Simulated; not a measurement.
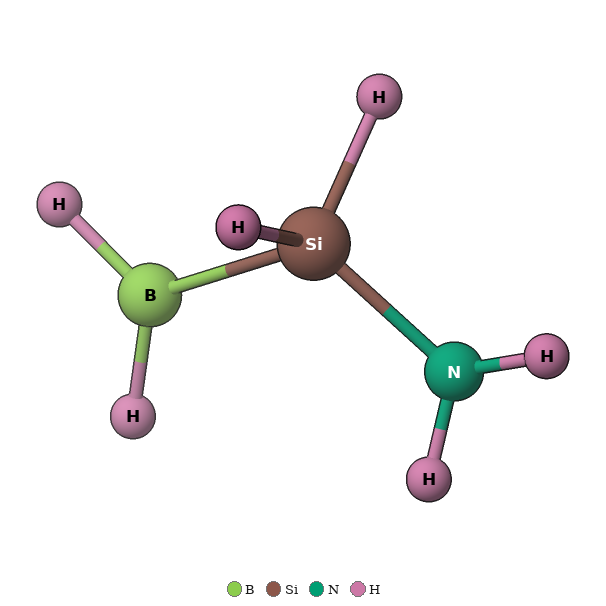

A ball-and-stick model of a molecule. Every bond is drawn as one stick, whatever its order.

The computed structure is the end point of a PBE0-D4/def2-TZVP optimisation. No frequency run is at hand to confirm it as a minimum.

Description:

Formula BH6NSi. The point group is C1. Coordination, clear cases only: 1 B trigonal planar; 1 Si tetrahedral.

Cost: the PBE0-D4/def2-TZVP run behind this (9 atoms in its input) needed 21 s on 2 threads of Arm Neoverse V2. The host was shared, so the time is rough. The program was a development build.
